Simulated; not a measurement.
# BeCoF4: a trial structure relaxed

The task: take a trial cell of BeCoF4 to zero force and stress.

Computed with an electronic-structure code (DFT PBE, scalar-relativistic, plane waves, PAW, unless a step's input says otherwise).

**1. The structure to begin with**

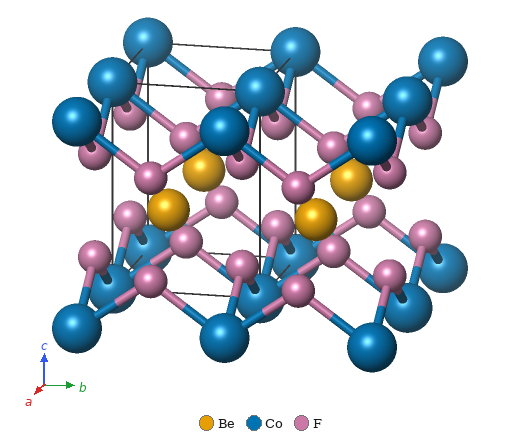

Start, viewed slightly off an axis; beryllium amber, cobalt blue, fluorine pink. 2×2×1 cells are drawn. Atoms on the faces are drawn again on the opposite ones.

Structure file:

```
CELL_PARAMETERS angstrom
3.33486 0.00000 0.00000
0.00000 3.33486 0.00000
0.00000 0.00000 4.71621
ATOMIC_POSITIONS crystal
Be 0.50000 0.50000 0.50000
Co 0.00000 0.00000 0.00000
F 0.50000 0.00000 0.25000
F 0.00000 0.50000 0.75000
F 0.50000 0.00000 0.75000
F 0.00000 0.50000 0.25000
```

The cell is invented: ordered mixture on the cation sites of fluorite (P4/mmm, No. 123). The dimensions are guesses.

**2. Probe: one point on a coarse mesh**

The input, input.yaml:

```yaml
crystal:
  lattice:
    - [3.33486277, 0.0, 0.0]
    - [0.0, 3.33486277, 0.0]
    - [0.0, 0.0, 4.71620815]
  atoms:
    - { symbol: Be, position: [0.5, 0.5, 0.5] }
    - { symbol: Co, position: [0.0, 0.0, 0.0], spin: 3.0 }
    - { symbol: F, position: [0.5, 0.0, 0.25] }
    - { symbol: F, position: [0.0, 0.5, 0.75] }
    - { symbol: F, position: [0.5, 0.0, 0.75] }
    - { symbol: F, position: [0.0, 0.5, 0.25] }
basis:
  ecutwfc: 420
kpoints:
  mp_grid: { grid: [6, 6, 4] }
hamiltonian:
  xc: pbe
scf:
  occupations: { method: gaussian, width: 0.1 }
  lower_state_search: "off"
output:
  forces: true
  stress: true
  eigenvalues: true
  populations: true
magnetization:
  spin_polarized: true
```

The run is started by

```console
$ dft run input.yaml --threads 1 --pin off --max-ram 2560MiB --backend cpu --events-out ev --progress --plain --runs-dir out
```

Log, cut to the lines that bear on the results:

```text
Warning: RAYON_NUM_THREADS=1 ignored (pool sized by the plan → 1); use --threads N
[...]
Pseudopotentials: kind: paw
Pseudopotential: Be, paw, valence charge 2, recommended cutoff 420 eV (normal), Be.paw
Pseudopotential: Co, paw, valence charge 17, recommended cutoff 420 eV (normal), Co.paw
Pseudopotential: F, paw, valence charge 7, recommended cutoff 420 eV (normal), F.paw
Functional definition: PBE
[...]
Crystal: 6 atoms, lattice volume = 52.450 Å³
Basis set: ecut = 420 eV, 1055 PW (Γ), exchange–correlation on 48×48×64 points (8 copies of the dense FFT grid, shifted against one another)
Bands: 31, of which v1, the nominal top of the filled ones, is band 24 counted from 1 (23 counted from 0)
Symmetry: 16 space group operations
Space group: P4/mmm (ITA 123), of the structure as read, at distance tolerance 3.7e-5 Å
Magnetic group: BNS 123.339 (UNI 999), of the structure as read, at distance tolerance 3.7e-5 Å
k-points: 30 of 144
[...]
Starting moments: Σ|m| = 3 μB on 1 of 6 sites
[...]
SCF iter   1: F=—  HF=-8485.740564 eV  |F-HF|=—  |Δ(HF+E_count)|=         —  Δρ=5.15e-1 (↑1.69e-1 ↓5.15e-1)  dr2=2.00e2  dr2_m=1.65e1  M=0.234 μB ∫|m|=0.238 μB  β_m=0.30  ethr=3.10e-3  ⟨swp⟩=5.4  Hψ=7642  notcnv=0  defer=1
[...]
spin=Collinear: Kerker preconditioning applied to the charge; magnetization (m = ρ↑ − ρ↓) channel mixes plain (no charge-response kernel on spin).
[...]
SCF converged after 12 iterations
Magnetization: 3.0000 μB (25.0000 up, 22.0000 down)
Absolute magnetization: 3.0440 μB (∫|ρ↑−ρ↓|, with the PAW one-centre terms)
Spin contamination: 0.0033 ħ² per cell (⟨S²⟩ above its minimum at these occupations)
Per-site moments (μB) at R_I (Å): [(-0.000819742532426561, 0.842398439859605), (2.555292041746848, 0.842398439859605), (0.07661482980256441, 0.842398439859605), (0.07661482980256436, 0.842398439859605), (0.07661482980256465, 0.842398439859605), (0.07661482980256414, 0.842398439859605)]
Free energy (F): -8452.565811 eV
[...]
E sigma→0 (E₀):  -8452.565811 eV
Fermi energy:    9.838193 eV
[...]
--- Forces (eV/Å), atoms counted from 1 ---
  atom   1  Be     0.00000000     0.00000000     0.00000000
  atom   2  Co    -0.00000000     0.00000000     0.00000000
  atom   3  F      0.00000000     0.00000000     1.57042231
  atom   4  F      0.00000000     0.00000000    -1.57042231
  atom   5  F      0.00000000     0.00000000    -1.57042231
  atom   6  F      0.00000000     0.00000000     1.57042231
[...]
--- Stress (GPa, compression-positive) ---
       12.575140       0.000000       0.000000
        0.000000      12.575140       0.000000
        0.000000       0.000000      12.959884
  P = ⅓ Tr σ = 12.7034 GPa (127.034 kbar)
--- Band table (eV; the first three rows and the last of 60) ---
[...]
--- Löwdin populations: 6 sites ---
  site symbol       q [e]    m [muB]
     0     Be      0.4206    -0.0033
     1     Co     15.7342     2.6334
     2      F      7.6384     0.0916
     3      F      7.6384     0.0916
     4      F      7.6384     0.0916
     5      F      7.6384     0.0916
  spilling = 0.006206 (of n_electrons = 47.000000)
```

Run time: 7.1 s. Hardware: 1 thread of Intel Xeon at 2.70GHz, shared host; peak memory 0.4 GiB.

Site by site:

| atom | moment in the atom's sphere (μB) | Löwdin electrons |
| --- | --- | --- |
| Be1 | 0.00 | 0.42 |
| Co2 | 2.56 | 15.73 |
| F3 | 0.08 | 7.64 |
| F4 | 0.08 | 7.64 |
| F5 | 0.08 | 7.64 |
| F6 | 0.08 | 7.64 |

The Löwdin counts miss 0.29 of the 47 electrons, which the atomic orbitals do not span, so they are no charges.

Read-out: pressure 12.7 GPa, largest force 1.57 eV/Å, gap on this mesh 1.50 eV. A cheap, loose relaxation comes first.

**3. A loose first relaxation**

Changes to input.yaml since step 2:

```diff
@@ -28 +28,6 @@
   spin_polarized: true
+relax:
+  adjacent_minimum: "off"
+  f_tol: 0.04
+  max_steps: 70
+  cell: { stress_tol: 0.4 }
```

The run is started by

```console
$ dft run input.yaml --threads 1 --pin off --max-ram 2560MiB --backend cpu --events-out ev --progress --plain --runs-dir out
```

Log:

```text
Warning: RAYON_NUM_THREADS=1 ignored (pool sized by the plan → 1); use --threads N
Engine: dft, x86_64-unknown-linux-gnu
[... 5 set-up lines as earlier in the session ...]
  parameter kappa = 0.804
  parameter beta = 0.06672455060314922
  exchange = pbe_x(kappa = kappa, mu = beta*pi^2/3)
  correlation = pbe_c(beta = beta)
Crystal: 6 atoms, lattice volume = 52.450 Å³
Basis set: ecut = 420 eV, 1055 PW (Γ), exchange–correlation on 48×48×64 points (8 copies of the dense FFT grid, shifted against one another)
Bands: 31, of which v1, the nominal top of the filled ones, is band 24 counted from 1 (23 counted from 0)
[... 2 set-up lines as earlier in the session ...]
Magnetic group: BNS 123.339 (UNI 999), of the structure as read, at distance tolerance 3.7e-5 Å
k-points: 30 of 144
Non-local potential: Be, projectors of the file, l = 0: 2, l = 1: 2, l = 2: 1
Non-local potential: Co, projectors of the file, l = 0: 3, l = 1: 2, l = 2: 3, l = 3: 1
Non-local potential: F, projectors of the file, l = 0: 2, l = 1: 2, l = 2: 1
PAW form: soft (Blöchl's): semilocal exchange-correlation on the pseudo side does not see the compensation charge
PAW one-centre angular grid: Be, 110 points (default); XC on 64 Gauss nodes
PAW one-centre angular grid: Co, 590 points (default); XC on 64 Gauss nodes
PAW one-centre angular grid: F, 110 points (default); XC on 64 Gauss nodes
Initial density: superposition of atomic densities (chi_scale 0.1, normalization cell, long waves kept (reshape's long-wave potential 0.36 eV rms))
Starting moments: Σ|m| = 3 μB on 1 of 6 sites
Initial wavefunctions: pseudopotential atomic-orbital guess
Functional: x = pbe(κ = 0.804, μ = 0.2195149727645171), c = pbe(β = 0.06672455060314922)
SCF iter   1: F=—  HF=-8485.740565 eV  |F-HF|=—  |Δ(HF+E_count)|=         —  Δρ=5.15e-1 (↑1.69e-1 ↓5.15e-1)  dr2=2.00e2  dr2_m=1.65e1  M=0.234 μB ∫|m|=0.238 μB  β_m=0.30  ethr=3.10e-3  ⟨swp⟩=5.4  Hψ=7641  notcnv=0  defer=1
preconditioner: auto → Kerker (q_TF=auto, 2.679 Å⁻¹)  [metal: Δε(μ)=0.002 eV  Ē_g=17.605 eV  σ=0.100 eV  W_gap=0.01  n_scr=20 (ndim 8)  ℏωp=32.0 eV  f_vac=0.010  D(μ)=7.43/eV (n_scr^D=122)]
spin=Collinear: Kerker preconditioning applied to the charge; magnetization (m = ρ↑ − ρ↓) channel mixes plain (no charge-response kernel on spin).
SCF iter   2: F=—  HF=-8454.626644 eV  |F-HF|=—  |Δ(HF+E_count)|=    3.11e1  Δρ=6.82e-2 (↑6.56e-2 ↓6.82e-2)  dr2=6.34e0  dr2_m=4.80e-1  M=3.000 μB ∫|m|=3.012 μB  β_m=0.30  ethr=3.10e-3  ⟨swp⟩=3.6  Hψ=5167  notcnv=0  defer=105
preconditioner: auto → Resta (q_TF=auto, 2.679 Å⁻¹)  ε∞=4.8  [insulator: Δε(μ)=0.420 eV  Ē_g=16.495 eV  σ=0.100 eV  W_gap=1.00  n_scr=20 (ndim 8)  ℏωp=32.0 eV  f_vac=0.007  D(μ)=0.00/eV (n_scr^D=0)  ε∞_Penn≈4.8]
spin=Collinear: Resta preconditioning applied to the charge; magnetization (m = ρ↑ − ρ↓) channel mixes plain (no charge-response kernel on spin).
SCF iter   3: F=—  HF=-8452.910401 eV  |F-HF|=—  |Δ(HF+E_count)|=    1.72e0  Δρ=4.66e-2 (↑3.91e-2 ↓4.66e-2)  dr2=3.55e0  dr2_m=2.30e-1  M=3.000 μB ∫|m|=3.017 μB  β_m=0.30  ethr=3.10e-3  ⟨swp⟩=2.5  Hψ=3601  notcnv=0  defer=144
SCF iter   4: F=—  HF=-8452.281499 eV  |F-HF|=—  |Δ(HF+E_count)|=   6.29e-1  Δρ=2.35e-2 (↑1.60e-2 ↓2.35e-2)  dr2=1.40e-1  dr2_m=1.10e-1  M=3.000 μB ∫|m|=3.031 μB  β_m=0.30  ethr=3.10e-3  ⟨swp⟩=3.4  Hψ=4129  notcnv=0  defer=151
Mixer restart at iter 4: flushing history
spin-set hold released at iteration 4 (the charge has settled, or the pull on large starting moments outlasts its swing): the magnetisation degrees of freedom join the quasi-Newton model from the next iteration; the mixer history was flushed
SCF iter   5: F=—  HF=-8452.405484 eV  |F-HF|=—  |Δ(HF+E_count)|=   1.24e-1  Δρ=2.22e-2 (↑1.19e-2 ↓2.22e-2)  dr2=1.64e-1  dr2_m=6.45e-2  M=3.000 μB ∫|m|=3.037 μB  β_m=0.65  ethr=2.98e-4  ⟨swp⟩=2.3  Hψ=2950  notcnv=0  defer=138
SCF iter   6: F=—  HF=-8452.593627 eV  |F-HF|=—  |Δ(HF+E_count)|=   1.88e-1  Δρ=8.08e-3 (↑7.74e-3 ↓8.08e-3)  dr2=5.55e-2  dr2_m=2.09e-3  M=3.000 μB ∫|m|=3.041 μB  β_m=0.60  ethr=2.98e-4  ⟨swp⟩=2.1  Hψ=3450  notcnv=0  defer=138
SCF iter   7: F=—  HF=-8452.562771 eV  |F-HF|=—  |Δ(HF+E_count)|=   3.09e-2  Δρ=1.66e-3 (↑1.23e-3 ↓1.66e-3)  dr2=1.35e-3  dr2_m=1.87e-4  M=3.000 μB ∫|m|=3.046 μB  β_m=0.73  ethr=1.18e-4  ⟨swp⟩=2.0  Hψ=3970  notcnv=0  defer=141
SCF iter   8: F=—  HF=-8452.565478 eV  |F-HF|=—  |Δ(HF+E_count)|=   2.71e-3  Δρ=6.38e-4 (↑6.25e-4 ↓6.38e-4)  dr2=5.88e-4  dr2_m=1.74e-5  M=3.000 μB ∫|m|=3.046 μB  β_m=0.86  ethr=2.87e-6  ⟨swp⟩=2.0  Hψ=3219  notcnv=0  defer=141
SCF iter   9: F=—  HF=-8452.565877 eV  |F-HF|=—  |Δ(HF+E_count)|=   3.99e-4  Δρ=2.96e-4 (↑2.43e-4 ↓2.96e-4)  dr2=9.28e-5  dr2_m=9.56e-7  M=3.000 μB ∫|m|=3.047 μB  β_m=0.87  ethr=1.25e-6  ⟨swp⟩=2.0  Hψ=3129  notcnv=0  defer=141
SCF iter  10: F=—  HF=-8452.565801 eV  |F-HF|=—  |Δ(HF+E_count)|=   7.64e-5  Δρ=5.82e-5 (↑4.10e-5 ↓5.82e-5)  dr2=4.23e-6  dr2_m=2.23e-7  M=3.000 μB ∫|m|=3.047 μB  β_m=0.94  ethr=1.97e-7  ⟨swp⟩=2.0  Hψ=2709  notcnv=0  defer=141
SCF iter  11: F=—  HF=-8452.565810 eV  |F-HF|=—  |Δ(HF+E_count)|=   9.79e-6  Δρ=1.65e-5 (↑1.51e-5 ↓1.65e-5)  dr2=4.31e-7  dr2_m=1.42e-8  M=3.000 μB ∫|m|=3.047 μB  β_m=0.97  ethr=8.99e-9  ⟨swp⟩=2.0  Hψ=2890  notcnv=0  defer=141
iter 12 did not close the SCF: its close was put off until two iterations running show no level that it waits for move by more than its bar (scf_convergence_deferred on its scf_iter line)
SCF iter  12: F=-8452.565811 eV  HF=-8452.565811 eV  |F-HF|=2.62e-8  |Δ(HF+E_count)|=   6.01e-7  Δρ=3.17e-6 (↑2.86e-6 ↓3.17e-6)  dr2=2.61e-8  dr2_m=1.50e-10  M=3.000 μB ∫|m|=3.047 μB  β_m=0.98  ethr=2.13e-10  ⟨swp⟩=9.9  Hψ=9477  notcnv=0
iter 13 did not close the SCF: its close was put off until two iterations running show no level that it waits for move by more than its bar (scf_convergence_deferred on its scf_iter line)
SCF iter  13: F=-8452.565811 eV  HF=-8452.565811 eV  |F-HF|=1.49e-10  |Δ(HF+E_count)|=   3.25e-8  Δρ=4.54e-7 (↑4.54e-7 ↓4.48e-7)  dr2=3.96e-10  dr2_m=2.65e-11  M=3.000 μB ∫|m|=3.047 μB  β_m=0.99  ethr=5.56e-11  ⟨swp⟩=3.0  Hψ=6361  notcnv=0
SCF iter  14: F=-8452.565811 eV  HF=-8452.565811 eV  |F-HF|=0.00e0  |Δ(HF+E_count)|=  1.96e-10  Δρ=1.83e-7 (↑1.16e-7 ↓1.83e-7)  dr2=3.69e-11  dr2_m=2.68e-12  M=3.000 μB ∫|m|=3.047 μB  ethr=1.00e-12  ⟨swp⟩=1.0  Hψ=4665  notcnv=0
SCF 1 converged in 14 iterations: F = -8452.565811 eV  dr2 = 3.69e-11
relax step   1: F+E_penalty+E_count = -8452.56581095 eV  Δ(F+E_penalty+E_count) = +0.000e0 eV  max|allowed force component| = 1.570e0 eV/Å  Δτ_max = 0.0000 Å  P = +12.703 GPa  Ω = 52.450 Å³  (14 SCF iters, dr2 threshold 1.00e-7 eV, accepted)
[... from here on, the SCF cycles and remarks between the steps are left out ...]
relax step   2: F+E_penalty+E_count = -8452.83088469 eV  Δ(F+E_penalty+E_count) = -2.651e-1 eV  max|allowed force component| = 4.045e-1 eV/Å  Δτ_max = 0.0519 Å  P = +6.536 GPa  Ω = 53.674 Å³  energy of the carried Pulay correction = -6.993e-3 eV  (9 SCF iters, dr2 threshold 6.00e-7 eV, accepted)
relax step   3: F+E_penalty+E_count = -8452.89373851 eV  Δ(F+E_penalty+E_count) = -6.285e-2 eV  max|allowed force component| = 4.686e-2 eV/Å  Δτ_max = 0.0228 Å  P = +1.312 GPa  Ω = 55.178 Å³  energy of the carried Pulay correction = -1.537e-2 eV  (9 SCF iters, dr2 threshold 6.00e-7 eV, accepted)
relax step   4: F+E_penalty+E_count = -8452.89424577 eV  Δ(F+E_penalty+E_count) = -5.073e-4 eV  max|allowed force component| = 1.772e-2 eV/Å  Δτ_max = 0.0020 Å  P = +0.241 GPa  Ω = 55.554 Å³  energy of the carried Pulay correction = -1.742e-2 eV  (6 SCF iters, dr2 threshold 6.00e-7 eV, accepted)
relax step   5: F+E_penalty+E_count = -8452.92035410 eV  Δ(F+E_penalty+E_count) = -2.611e-2 eV  max|allowed force component| = 1.907e-2 eV/Å  Δτ_max = 0.0000 Å  P = +1.150 GPa  Ω = 55.554 Å³  stress off target by 1.40e0 GPa  SCF on the basis re-selected at this cell (its energy is not comparable with the rows above)  (8 SCF iters)
relax step   6: F+E_penalty+E_count = -8452.91980883 eV  Δ(F+E_penalty+E_count) = +5.453e-4 eV  max|allowed force component| = 3.236e-3 eV/Å  Δτ_max = 0.0010 Å  P = +0.163 GPa  Ω = 55.952 Å³  energy of the carried Pulay correction = -2.249e-3 eV  (6 SCF iters, dr2 threshold 6.00e-7 eV, accepted)
relax step   7: F+E_penalty+E_count = -8452.92180151 eV  Δ(F+E_penalty+E_count) = -1.993e-3 eV  max|allowed force component| = 3.388e-3 eV/Å  Δτ_max = 0.0000 Å  P = +0.195 GPa  Ω = 55.952 Å³  stress off target by 2.04e-1 GPa  SCF on the basis re-selected at this cell (its energy is not comparable with the rows above)  (6 SCF iters)
basis re-selected at this cell: Δ(F+E_penalty+E_count) = -1.993e-3 eV, ΔP = +0.032 GPa vs the last step (what re-selecting the basis moved, of the pressure what is left beyond the Pulay correction that the steps carried, after the strain that the cell walked since its last selection, with what the two solves' SCF thresholds leave and, on support functions, any second-order correction that the steps lacked; it is no measure of the basis error at this ecutwfc). This SCF's stress stands 2.04e-1 GPa from its target on what of the cell is left free (relax.cell.stress_tol is 4.00e-1 GPa) and its largest allowed force component is 3.39e-3 eV/Å (relax.f_tol is 4.00e-2 eV/Å): within both
SCF converged after 6 iterations
Magnetization: 3.0000 μB (25.0000 up, 22.0000 down)
Absolute magnetization: 3.0443 μB (∫|ρ↑−ρ↓|, with the PAW one-centre terms)
Spin contamination: 0.0032 ħ² per cell (⟨S²⟩ above its minimum at these occupations)
Per-site moments (μB) at R_I (Å): [(-0.0008960855778894977, 0.8423717705938533), (2.5959020739023515, 0.8800225140288717), (0.07089434017150502, 0.8423717705938533), (0.07089434017150563, 0.8423717705938537), (0.07089434017150521, 0.8423717705938537), (0.07089434017150528, 0.8423717705938533)]
Free energy (F): -8452.921802 eV
Harris-Foulkes:  -8452.921802 eV  (|F-HF|=1.15e-10)
Internal energy: -8452.921802 eV  (E = F + TS)
E sigma→0 (E₀):  -8452.921802 eV
Fermi energy:    8.457272 eV
--- Per-component energies (eV) ---
  E_band       = -499.527184
  E_kinetic    = 1284.281384
  E_local      = -6103.069701  (includes V_loc(G=0)·N_el)
  E_nonlocal   = 765.888885
  E_hartree    = 2470.028814
  E_xc         = -491.525811
  E_vxc        = -626.699595  (∫ρ·V_xc dr)
  E_paw        = -2381.387605  (= ΣΔE_a)
  E_vpaw       = -759.992940  (= ΣTr[D̂ρ^β])
  E_aug_tail   = 0.008216  (compensation charges beyond the density's cutoff)
  E_ewald      = -3997.145984
  E_smearing   = -0.000000  (= −TS)
  E_closure    = -0.000000  (closes the sum)
  Σ components = -8452.921802   (vs F -8452.921802, Δ=0.00e0)
--- Forces (eV/Å), atoms counted from 1 ---
  atom   1  Be     0.00000000     0.00000000     0.00000000
  atom   2  Co    -0.00000000     0.00000000     0.00000000
  atom   3  F      0.00000000     0.00000000    -0.00338763
  atom   4  F      0.00000000     0.00000000     0.00338763
  atom   5  F      0.00000000     0.00000000     0.00338763
  atom   6  F      0.00000000     0.00000000    -0.00338763
  max |Σ_I F_I| component: 1.73e-18 eV/Å
--- Stress (GPa, compression-positive) ---
        0.190305       0.000000       0.000000
        0.000000       0.190305       0.000000
        0.000000       0.000000       0.204216
  P = ⅓ Tr σ = 0.1949 GPa (1.949 kbar)
--- Band table (eV; the first three rows and the last of 60) ---
  k-point 0 ↑: bands = ["-88.7301", "-52.0231", "-52.0231", "-52.0002", "-17.0808", "-16.1752", "-15.4227", "-14.7588", "-0.5551", "0.8477", "0.8477", "1.2061", "1.2061", "1.2358", "3.8892", "4.0101", "4.0101", "4.0638", "4.0638", "4.7478", "5.9143", "5.9960", "6.0549", "6.5908", "6.5908", "10.4155", "14.4713", "15.1896", "16.4557", "16.4557", "18.5297"]
[... 3 lines left out ...]
--- Relaxed structure (5 steps of the walk, 5 accepted, 2 SCFs on fresh bases) ---
  F+E_penalty+E_count = -8452.92180151 eV   max|allowed force component| = 3.388e-3 eV/Å   (the final SCF, on the basis selected at the relaxed cell)
  cell:  # Å, volume = 55.9517 Å³
    - [3.3877133826706163, 0.0, 0.0]
    - [0.0, 3.3877133826706163, 0.0]
    - [0.0, 0.0, 4.8752829232930175]
  atoms:
    - { symbol: Be, position: [0.5, 0.5, 0.5] }
    - { symbol: Co, position: [-1.0046337326269137e-34, -9.775627637836735e-37, 2.452144351003404e-19] }
    - { symbol: F, position: [0.5, 1.7295341205403457e-36, 0.26603461653466937] }
    - { symbol: F, position: [-7.158767316323519e-35, 0.5, 0.7339653834653308] }
    - { symbol: F, position: [0.5, -5.038208090269702e-36, 0.7339653834653308] }
    - { symbol: F, position: [-4.271197306377897e-35, 0.5, 0.26603461653466937] }
--- Löwdin populations: 6 sites ---
  site symbol       q [e]    m [muB]
     0     Be      0.4140    -0.0026
     1     Co     15.7132     2.6700
     2      F      7.6459     0.0826
     3      F      7.6459     0.0826
     4      F      7.6459     0.0826
     5      F      7.6459     0.0826
  spilling = 0.006156 (of n_electrons = 47.000000)
```

Wall time 55 s (1 thread of Intel Xeon at 2.70GHz, shared host); peak memory 0.42 GiB.

Step by step:

```csv
step,energy from step 1 (eV/cell),largest force component (eV/Å),pressure (GPa),volume (Å³)
1,0.0000,1.5704,12.70,52.45
2,-0.2651,0.4045,6.54,53.67
3,-0.3279,0.0469,1.31,55.18
4,-0.3284,0.0177,0.24,55.55
5,-0.3545,0.0191,1.15,55.55
6,-0.3540,0.0032,0.16,55.95
7,-0.3560,0.0034,0.19,55.95
```

Step 1 is the start. Steps 5, 7 each repeat the geometry before them on a plane-wave basis chosen anew, so the energy can jump there without any move.

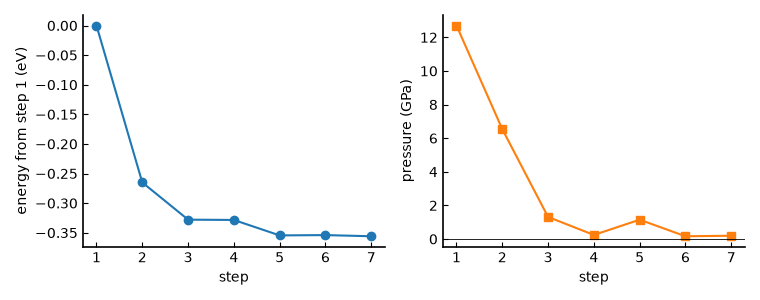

Energy and pressure along the relaxation.

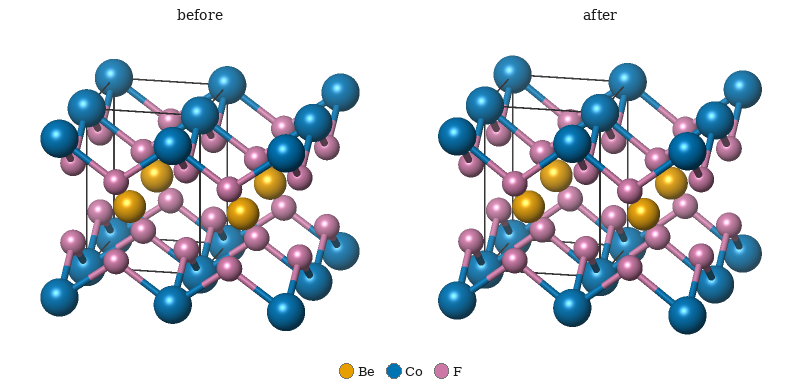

Before and after, at one scale.

|  | before | after | change |
| --- | --- | --- | --- |
| a (Å) | 3.335 | 3.388 | +1.6 % |
| b (Å) | 3.335 | 3.388 | +1.6 % |
| c (Å) | 4.716 | 4.875 | +3.4 % |
| volume (Å³/atom) | 8.74 | 9.33 | +6.7 % |
| shortest distance (Å) | 2.042 | 2.042 | 0.0 % |
| space group (0.01 Å) | P4/mmm | P4/mmm | same |

Forces and stress were held to the start's 16 operations: a distortion of lower symmetry was not tested.

Site by site:

| atom | moment in the atom's sphere (μB) | Löwdin electrons |
| --- | --- | --- |
| Be1 | 0.00 | 0.41 |
| Co2 | 2.60 | 15.71 |
| F3 | 0.07 | 7.65 |
| F4 | 0.07 | 7.65 |
| F5 | 0.07 | 7.65 |
| F6 | 0.07 | 7.65 |

The Löwdin counts miss 0.29 of the 47 electrons, which the atomic orbitals do not span, so they are no charges.

[end of part 1 of 2]
